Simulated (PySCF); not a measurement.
NMR shielding calculation of CH12Si4

- system: CH12Si4 (C(SiH3)4)
- method: GIAO PBE0/pcSseg-1 NMR shielding, non-relativistic, gas phase (PySCF 2.14.0)

The geometry comes from this level: PBE0-D3(BJ)/def2-SVP. Figures and captions count atoms from 1; the log counts them from 0 in places.

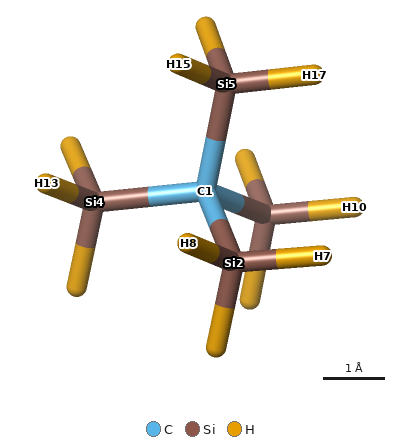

**Figure 1.** The input geometry (stick view, seen at a tilt; atoms are numbered from 1 in the order of the input).

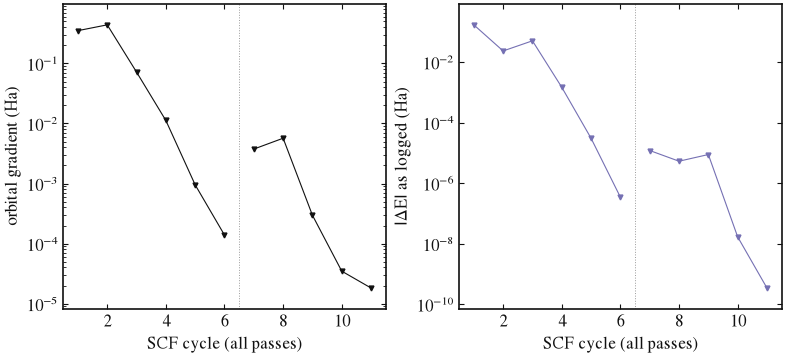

**Figure 2.** Convergence of the self-consistent field: orbital gradient and size of the energy change against the SCF cycle. The dotted line marks the change from a coarse to the final integration grid. The first 6 cycles use a coarse grid, the final grid takes over at cycle 7, and the field converges after 11 cycles in all.

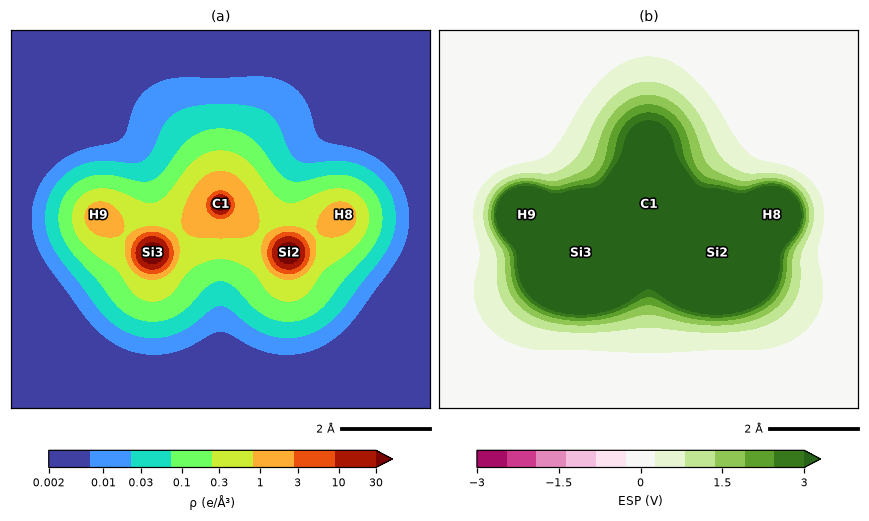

**Figure 3.** (a) electron density; (b) molecular electrostatic potential on the plane of atoms C1, Si3 and H9. The section cuts through C, Si and H sites. C–Si (1.89 Å): ρ at the midpoint is about 0.87 e/Å³. The potential has no marked negative region in this plane.

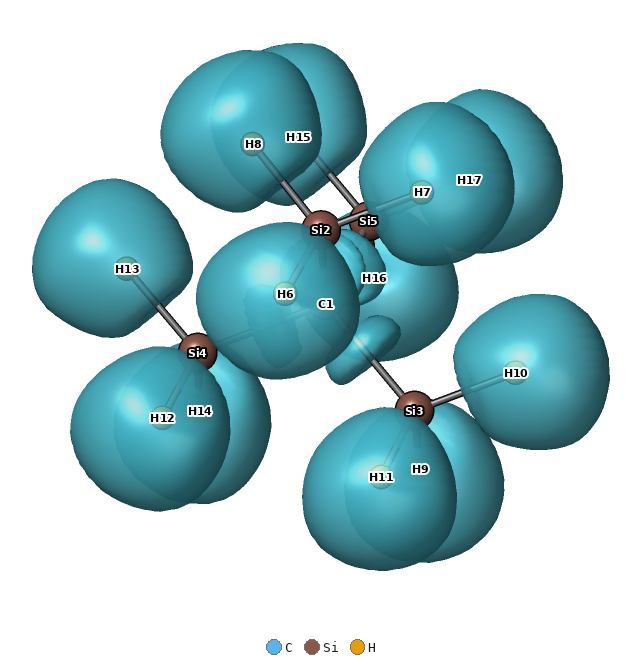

**Figure 4.** Isosurface of the ELF at 0.8 (cyan), seen at a tilt. Only the valence region is drawn (cores and ρ < 0.01 e/Å³ removed). The ELF exceeds this value in four regions between bonded C–Si atoms (shared pairs) and twelve regions around hydrogen nuclei. Values along some short contacts: Si–H (1.49 Å): the ELF climbs to about 1 towards the hydrogen, as it does in any bond to H.

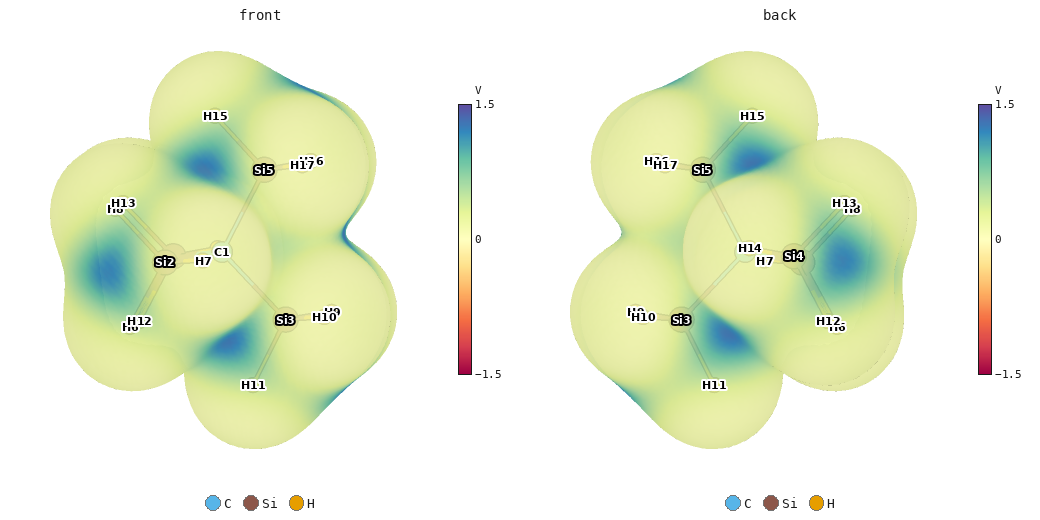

**Figure 5.** The electrostatic potential painted on the density surface at 0.002 e/bohr³, seen at a tilt and from behind; red is negative and blue positive. Its dipole moment is zero.

The input and output of the run follow.

## Input file
```
{"job": {"kind": "nmr", "xc": "PBE0", "basis": "pcSseg-1"}, "charge": 0, "multiplicity": 1}
C     -0.002035    -0.002727     0.002148
Si     0.346736     1.175067     1.440455
Si     1.589215    -0.911641    -0.466115
Si    -1.321383    -1.254882     0.522643
Si    -0.622041     0.988632    -1.483980
H      0.813450     0.406974     2.635860
H      1.406105     2.158673     1.057204
H     -0.894623     1.924274     1.806958
H      1.337591    -1.841000    -1.609712
H      2.642343     0.070988    -0.868636
H      2.090020    -1.706542     0.697544
H     -0.846578    -2.044089     1.700889
H     -2.583760    -0.545040     0.896131
H     -1.610906    -2.198091    -0.601222
H     -1.891182     1.699735    -1.136965
H     -0.882197     0.078145    -2.641110
H      0.400714     2.000914    -1.891841
```

The first line tells a small driver script what to run in PySCF; the rest is the geometry in Å.

Launched with:
```bash
OMP_NUM_THREADS=1 python <driver script> task.json out
```

## The program's output
```
coarse grid: 15024 points
cycle   1  E = -1202.6341454498  dE = -1.690e-01  |g| = 3.514e-01  |ddm| = 3.589e+00
cycle   2  E = -1202.6109457602  dE =  2.320e-02  |g| = 4.391e-01  |ddm| = 6.543e-01
cycle   3  E = -1202.6610910473  dE = -5.015e-02  |g| = 7.181e-02  |ddm| = 4.829e-01
cycle   4  E = -1202.6625584343  dE = -1.467e-03  |g| = 1.122e-02  |ddm| = 1.006e-01
cycle   5  E = -1202.6625887282  dE = -3.029e-05  |g| = 9.513e-04  |ddm| = 1.765e-02
cycle   6  E = -1202.6625890719  dE = -3.437e-07  |g| = 1.387e-04  |ddm| = 1.925e-03
final grid: 123376 points
cycle   7  E = -1202.6901823261  dE = -1.195e-05  |g| = 3.749e-03  |ddm| = 1.916e-02
cycle   8  E = -1202.6901770315  dE =  5.295e-06  |g| = 5.682e-03  |ddm| = 9.254e-03
cycle   9  E = -1202.6901858326  dE = -8.801e-06  |g| = 2.963e-04  |ddm| = 5.797e-03
cycle  10  E = -1202.6901858494  dE = -1.680e-08  |g| = 3.475e-05  |ddm| = 3.711e-04
cycle  11  E = -1202.6901858497  dE = -3.431e-10  |g| = 1.820e-05  |ddm| = 7.950e-05
converged SCF energy = -1202.6901858497

GIAO shielding tensors (ppm)
atom      isotropic    diamagn.    paramagn.     s11        s22        s33       span
  0 C      215.176     266.105     -50.929    215.067    215.156    215.305      0.238
  1 Si     409.968     880.715    -470.747    374.479    375.887    479.537    105.058
  2 Si     410.143     880.701    -470.558    374.842    376.237    479.351    104.509
  3 Si     410.111     880.688    -470.578    374.684    376.453    479.194    104.510
  4 Si     410.134     880.711    -470.577    374.677    376.187    479.537    104.860
  5 H       27.204      29.592      -2.388     23.631     25.081     32.901      9.271
  6 H       27.206      29.598      -2.392     23.632     25.089     32.898      9.266
  7 H       27.206      29.593      -2.387     23.635     25.085     32.898      9.262
  8 H       27.209      29.592      -2.383     23.630     25.085     32.911      9.280
  9 H       27.206      29.592      -2.386     23.632     25.093     32.893      9.261
 10 H       27.203      29.580      -2.376     23.627     25.081     32.903      9.276
 11 H       27.203      29.586      -2.383     23.628     25.091     32.890      9.262
 12 H       27.203      29.579      -2.376     23.629     25.089     32.891      9.262
 13 H       27.201      29.564      -2.363     23.622     25.072     32.907      9.285
 14 H       27.204      29.594      -2.390     23.628     25.088     32.898      9.269
 15 H       27.208      29.593      -2.385     23.630     25.081     32.913      9.283
 16 H       27.205      29.587      -2.383     23.634     25.084     32.895      9.261
```

## Key numbers

- outcome: converged
- total energy: −1202.690186 hartree
- HOMO: −8.89 eV
- LUMO: −0.27 eV
- dipole moment: 0.01 D
- isotropic shielding, C: 215.2 ppm
- isotropic shielding, Si: 410.0 to 410.1 ppm
- isotropic shielding, H: 27.2 ppm
- hardware: 1 CPU thread, shared host
- wall time: 69 s
- peak memory: 1.1 GiB

Hardware used: one thread of AMD EPYC. The machine was shared with other jobs.
